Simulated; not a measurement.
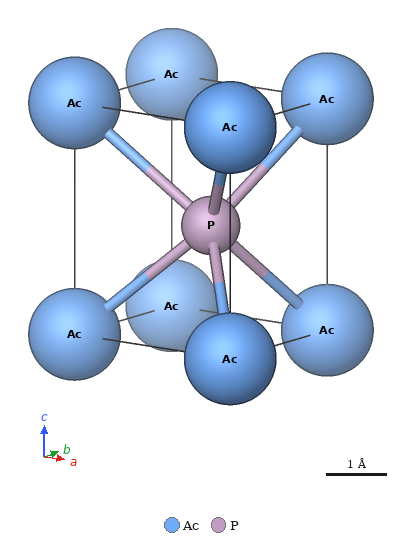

Fig. 1: The structure as given in the input (ball-and-stick view of the cell of the calculation, seen slightly off an axis). Near neighbours in the crystal (not all of them lie inside the picture): Ac has 6 P at 3.15 Å; P has 6 Ac at 3.15 Å.

## Geometry relaxation of AcP

The run: geometry relaxation of AcP (2 atoms in the cell). Method and program: DFT PBE, scalar-relativistic, plane waves, PAW, no spin polarisation.

The structure was built on a prototype by a generator; it need not be a known phase. It belongs to a series of runs on one base structure; here: volume 30.934 Å³/atom.

Input file:
```yaml
crystal:
  lattice:
    - [4.2753796733, 0.0, 0.0]
    - [-2.1376898367, 3.7025874078, 0.0]
    - [0.0, 0.0, 3.9082477709]
  atoms:
    - { symbol: Ac, position: [0.0, 0.0, 0.0] }
    - { symbol: P, position: [0.6666666667, 0.3333333333, 0.5] }
basis:
  ecutwfc: 600
  ecutrho_ratio: 5
kpoints:
  mp_grid: { grid: [10, 10, 8] }
hamiltonian:
  xc: pbe
scf:
  occupations: { method: gaussian, width: 0.05 }
output:
  forces: true
  stress: true
  eigenvalues: true
relax:
  f_tol: 0.01
  max_steps: 40
  cell: { stress_tol: 0.1, fix: [volume] }
```

Launch command:
```bash
dft run input.yaml --threads 2 --pin off --max-ram 3072MiB --backend cpu --events-out ev --progress --plain --runs-dir out
```

The program's output:
```
Engine: dft, aarch64-unknown-linux-gnu
Pseudopotentials: kind: paw
Pseudopotential: Ac, paw, valence charge 21, recommended cutoff 590 eV (normal), Ac.paw
Pseudopotential: P, paw, valence charge 5, recommended cutoff 420 eV (normal), P.paw
Functional definition: PBE
  parameter kappa = 0.804
  parameter beta = 0.06672455060314922
  exchange = pbe_x(kappa = kappa, mu = beta*pi^2/3)
  correlation = pbe_c(beta = beta)
Crystal: 2 atoms, lattice volume = 61.867 Å³
Basis set: ecut = 600 eV, 2085 PW (Γ), exchange–correlation on 80×80×72 points (8 copies of the dense FFT grid, shifted against one another)
Bands: 17, of which v1, the nominal top of the filled ones, is band 13 counted from 1 (12 counted from 0)
Symmetry: 12 space group operations
Space group: P-6m2 (ITA 187), of the structure as read, at distance tolerance 4.0e-5 Å
k-points: 70 of 800 (time reversal used)
Non-local potential: Ac, projectors of the file, l = 0: 3, l = 1: 3, l = 2: 3, l = 3: 3
Non-local potential: P, projectors of the file, l = 0: 2, l = 1: 2, l = 2: 2
PAW form: soft (Blöchl's): semilocal exchange-correlation on the pseudo side does not see the compensation charge
PAW one-centre angular grid: Ac, 590 points (default); XC on 64 Gauss nodes
PAW one-centre angular grid: P, 110 points (default); XC on 64 Gauss nodes
Initial density: superposition of atomic densities (chi_scale 0.1, normalization cell, long waves kept (reshape's long-wave potential 0.00 eV rms))
Initial wavefunctions: pseudopotential atomic-orbital guess
Functional: x = pbe(κ = 0.804, μ = 0.2195149727645171), c = pbe(β = 0.06672455060314922)
SCF iter   1: F=—  HF=-16792.924417 eV  |F-HF|=—  |Δ(HF+E_count)|=         —  Δρ=2.55e-2  dr2=8.25e-1  ethr=3.10e-3  ⟨swp⟩=11.9  Hψ=9426  notcnv=0
preconditioner: auto → Resta (q_TF=auto, 2.361 Å⁻¹)  ε∞=3.4  [insulator: Δε(μ)=0.075 eV  Ē_g=11.394 eV  σ=0.050 eV  W_gap=0.71  n_scr=20 (ndim 8)  ℏωp=17.7 eV  f_vac=0.000  D(μ)=0.04/eV (n_scr^D=0)  ε∞_Penn≈3.4]
SCF iter   2: F=—  HF=-16792.768648 eV  |F-HF|=—  |Δ(HF+E_count)|=   1.56e-1  Δρ=1.44e-2  dr2=2.17e-1  ethr=3.10e-3  ⟨swp⟩=2.0  Hψ=1978  notcnv=0
SCF iter   3: F=—  HF=-16792.741087 eV  |F-HF|=—  |Δ(HF+E_count)|=   2.76e-2  Δρ=3.85e-3  dr2=1.90e-2  ethr=8.33e-4  ⟨swp⟩=2.7  Hψ=1580  notcnv=0
SCF iter   4: F=—  HF=-16792.743570 eV  |F-HF|=—  |Δ(HF+E_count)|=   2.48e-3  Δρ=9.32e-4  dr2=5.09e-4  ethr=7.29e-5  ⟨swp⟩=2.2  Hψ=1853  notcnv=0
SCF iter   5: F=—  HF=-16792.744428 eV  |F-HF|=—  |Δ(HF+E_count)|=   8.58e-4  Δρ=1.63e-4  dr2=1.72e-5  ethr=1.96e-6  ⟨swp⟩=2.1  Hψ=1739  notcnv=0
SCF iter   6: F=—  HF=-16792.744456 eV  |F-HF|=—  |Δ(HF+E_count)|=   2.76e-5  Δρ=3.68e-5  dr2=8.03e-7  ethr=6.62e-8  ⟨swp⟩=2.3  Hψ=1777  notcnv=0
SCF iter   7: F=-16792.744457 eV  HF=-16792.744457 eV  |F-HF|=9.63e-9  |Δ(HF+E_count)|=   1.38e-6  Δρ=6.01e-6  dr2=2.09e-8  ethr=3.85e-10  ⟨swp⟩=10.8  Hψ=7636  notcnv=0
SCF 1 converged in 7 iterations: F = -16792.744457 eV  dr2 = 2.09e-8
  greatest PAW one-centre occupation: 0.994 electrons in one spin orbital (limit 2), on the Ac atom at site 0 (counted from 0), in its partial waves of l = 2
relax step   1: F+E_penalty+E_count = -16792.74445691 eV  Δ(F+E_penalty+E_count) = +0.000e0 eV  max|allowed force component| = 2.220e-16 eV/Å  Δτ_max = 0.0000 Å  P = +0.163 GPa  Ω = 61.867 Å³  fix = [volume]  reactions: volume +0.163 GPa  (7 SCF iters, dr2 threshold 1.00e-7 eV, accepted)
Initial density: handed on by an earlier stage of this run
Initial wavefunctions: pseudopotential atomic-orbital guess (no wavefunctions were taken with the density)
iter 1 solved again at ethr=1.61e-8 eV; its pass at ethr=3.10e-3 eV (dr2=4.19e-6 eV) is discarded
SCF iter   1: F=—  HF=-16792.744453 eV  |F-HF|=—  |Δ(HF+E_count)|=         —  Δρ=6.05e-6  dr2=2.04e-8  ethr=1.61e-8  ⟨swp⟩=5.3  Hψ=13978  notcnv=0
preconditioner: auto → Resta (q_TF=auto, 2.361 Å⁻¹)  ε∞=3.5  [insulator: Δε(μ)=0.133 eV  Ē_g=11.242 eV  σ=0.050 eV  W_gap=0.94  n_scr=20 (ndim 8)  ℏωp=17.7 eV  f_vac=0.005  D(μ)=0.07/eV (n_scr^D=0)  ε∞_Penn≈3.5]
SCF iter   2: F=—  HF=-16792.744457 eV  |F-HF|=—  |Δ(HF+E_count)|=   3.48e-6  Δρ=3.24e-6  dr2=7.40e-9  ethr=7.86e-11  ⟨swp⟩=2.3  Hψ=2129  notcnv=0
SCF iter   3: F=—  HF=-16792.744457 eV  |F-HF|=—  |Δ(HF+E_count)|=   7.33e-9  Δρ=6.10e-7  dr2=3.70e-10  ethr=2.85e-11  ⟨swp⟩=2.0  Hψ=1664  notcnv=0
SCF iter   4: F=-16792.744457 eV  HF=-16792.744457 eV  |F-HF|=1.82e-11  |Δ(HF+E_count)|=  3.82e-10  Δρ=2.06e-7  dr2=4.50e-11  ethr=1.00e-12  ⟨swp⟩=10.0  Hψ=7138  notcnv=0
SCF 2 converged in 4 iterations: F = -16792.744457 eV  dr2 = 4.50e-11
relax step   2: F+E_penalty+E_count = -16792.74445692 eV  Δ(F+E_penalty+E_count) = -5.122e-9 eV  max|allowed force component| = 2.776e-16 eV/Å  Δτ_max = 0.0000 Å  P = +0.164 GPa  Ω = 61.867 Å³  fix = [volume]  reactions: volume +0.164 GPa  stress off target by 3.40e-2 GPa on what of the cell is left free  SCF on the basis re-selected at this cell (its energy is not comparable with the rows above)  (4 SCF iters)
```

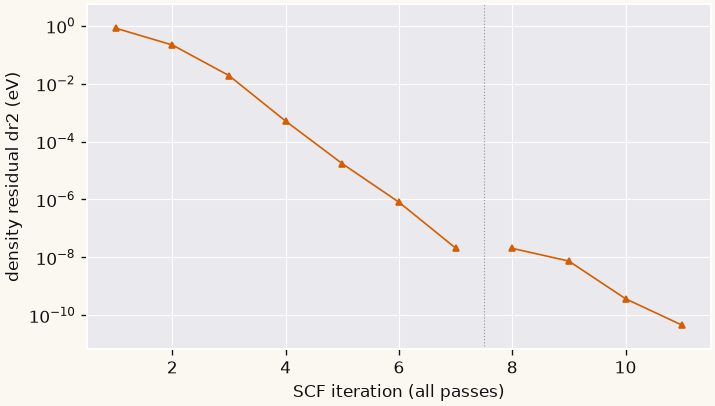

Fig. 2: Convergence of the self-consistent field: density residual dr2 against the SCF iteration. The dotted lines part the SCF passes of the relaxation: geometry steps, rejected trials and re-solves on a re-selected basis. The passes take 7 and 4 iterations.

```
basis re-selected at this cell: Δ(F+E_penalty+E_count) = -5.122e-9 eV, ΔP = +0.000 GPa vs the last step (what re-selecting the basis moved, of the pressure what is left beyond the Pulay correction that the steps carried, after the strain that the cell walked since its last selection, with what the two solves' SCF thresholds leave and, on support functions, any second-order correction that the steps lacked; it is no measure of the basis error at this ecutwfc). This SCF's stress stands 3.40e-2 GPa from its target on what of the cell is left free (relax.cell.stress_tol is 1.00e-1 GPa) and its largest allowed force component is 2.78e-16 eV/Å (relax.f_tol is 1.00e-2 eV/Å): within both
SCF converged after 4 iterations
Free energy (F): -16792.744457 eV
Harris-Foulkes:  -16792.744457 eV  (|F-HF|=1.82e-11)
Internal energy: -16792.744372 eV  (E = F + TS)
E sigma→0 (E₀):  -16792.744415 eV
Entropy (-TS):   -0.000085 eV (-0.042 meV/atom)
Fermi energy:    10.854995 eV
--- Per-component energies (eV) ---
  E_band       = -644.303862
  E_kinetic    = 466.614032
  E_local      = -3614.733544  (includes V_loc(G=0)·N_el)
  E_nonlocal   = 664.859674
  E_hartree    = 1283.736954
  E_xc         = -680.034756
  E_vxc        = -284.021671  (∫ρ·V_xc dr)
  E_paw        = -12220.322091  (= ΣΔE_a)
  E_vpaw       = -444.496713  (= ΣTr[D̂ρ^β])
  E_aug_tail   = 0.000658  (compensation charges beyond the density's cutoff)
  E_ewald      = -2692.865299
  E_smearing   = -0.000085  (= −TS)
  E_closure    = 0.000000  (closes the sum)
  Σ components = -16792.744457   (vs F -16792.744457, Δ=0.00e0)
--- Forces (eV/Å), atoms counted from 1 ---
  atom   1  Ac     0.00000000     0.00000000    -0.00000000
  atom   2  P     -0.00000000    -0.00000000     0.00000000
  max |Σ_I F_I| component: 1.11e-16 eV/Å
--- Stress (GPa, compression-positive) ---
        0.146530      -0.000000      -0.000000
       -0.000000       0.146530       0.000000
       -0.000000       0.000000       0.197546
  P = ⅓ Tr σ = 0.1635 GPa (1.635 kbar)
--- Band table (eV; the first three rows and the last of 70) ---
  k-point 0: bands = ["-63.2561", "-63.2561", "-63.2352", "-63.2274", "-63.2274", "-24.0784", "-3.6600", "-3.6600", "-3.4764", "1.2613", "9.6642", "9.6642", "10.6601", "11.0644", "12.4117", "14.6682", "14.6682"]
  k-point 1: bands = ["-63.2561", "-63.2561", "-63.2352", "-63.2274", "-63.2274", "-24.0723", "-3.6709", "-3.6443", "-3.6443", "1.5041", "9.7144", "9.7144", "9.8293", "11.6015", "12.7420", "13.9313", "13.9313"]
  k-point 2: bands = ["-63.2561", "-63.2561", "-63.2350", "-63.2274", "-63.2274", "-24.0574", "-4.0835", "-3.6060", "-3.6060", "2.0740", "8.5673", "9.8263", "9.8263", "12.7266", "13.1389", "13.1389", "13.2842"]
  k-point 69: bands = ["-63.2561", "-63.2560", "-63.2348", "-63.2275", "-63.2275", "-24.0075", "-4.2505", "-4.0387", "-3.9013", "2.0741", "7.8625", "8.8713", "10.6740", "12.8090", "14.3225", "14.8974", "15.5209"]
--- Relaxed structure (1 steps of the walk, 1 accepted, 1 SCFs on fresh bases) ---
  F+E_penalty+E_count = -16792.74445692 eV   max|allowed force component| = 2.776e-16 eV/Å   (the final SCF, on the basis selected at the relaxed cell)
  cell:  # Å, volume = 61.8674 Å³
    - [4.275379673241448, 2.886769591325703e-11, 0.0]
    - [-2.137689836645724, 3.702587407836273, 0.0]
    - [0.0, 0.0, 3.9082477709]
  atoms:
    - { symbol: Ac, position: [-3.700743415524894e-17, 0.0, 0.0] }
    - { symbol: P, position: [0.6666666666666666, 0.33333333333333326, 0.5000000000000001] }
```

Trajectory as extended XYZ (Å, eV, eV/Å), 2 frames, from step=1 to step=2:
```
2
Lattice="4.2754 0.0000 0.0000 -2.1377 3.7026 0.0000 0.0000 0.0000 3.9082" Properties=species:S:1:pos:R:3:forces:R:3 step=1 energy=-16792.74446 pressure_GPa=0.16
Ac    0.0000    0.0000    0.0000    0.0000   0.0000   0.0000
P     2.1377    1.2342    1.9541    0.0000   0.0000   0.0000
2
Lattice="4.2754 0.0000 0.0000 -2.1377 3.7026 0.0000 0.0000 0.0000 3.9082" Properties=species:S:1:pos:R:3:forces:R:3 step=2 energy=-16792.74446 pressure_GPa=0.16
Ac    0.0000    0.0000    0.0000    0.0000   0.0000   0.0000
P     2.1377    1.2342    1.9541    0.0000   0.0000   0.0000
```

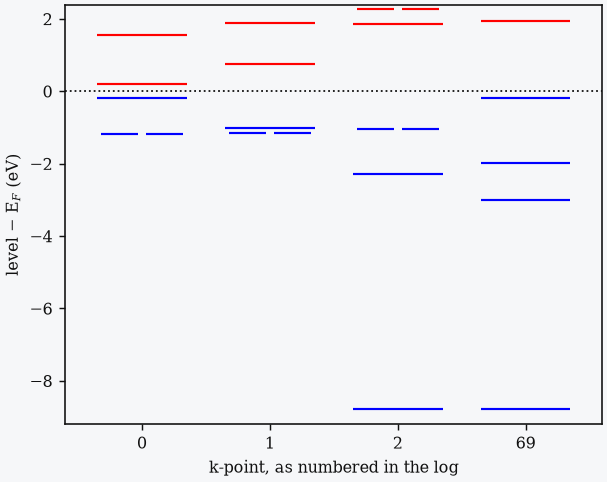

Fig. 3: Kohn–Sham levels near the Fermi level (dotted) at the few k-points that the log prints; levels within 0.02 eV of each other stand side by side. Among these points the highest filled and lowest empty levels are 0.39 eV apart; the gap on the full mesh, 0.13 eV, has an edge at a point that isn't printed.

Key numbers:

| quantity | value |
| --- | --- |
| outcome | converged |
| space group (tolerance 0.01 Å) | P-6m2 (187) |
| electrons treated | 26 |
| free energy | −16792.7445 eV |
| Fermi energy | 10.855 eV |
| gap on the k-point mesh | 0.13 eV |
| pressure | 0.16 GPa |
| final volume | 61.87 Å³ |
| largest force (length of the vector) at the end | under 0.001 eV/Å |
| final cell | a = 4.275 Å, b = 4.275 Å, c = 3.908 Å, α = 90.00°, β = 90.00°, γ = 120.00° |
| hardware | 2 threads of Arm Neoverse V2, 24 GiB of memory available, shared host |
| wall time | 15 s (CPU time 29 s) |
| peak memory | 0.49 GiB |

Spin–orbit coupling is left out, which matters for Ac.
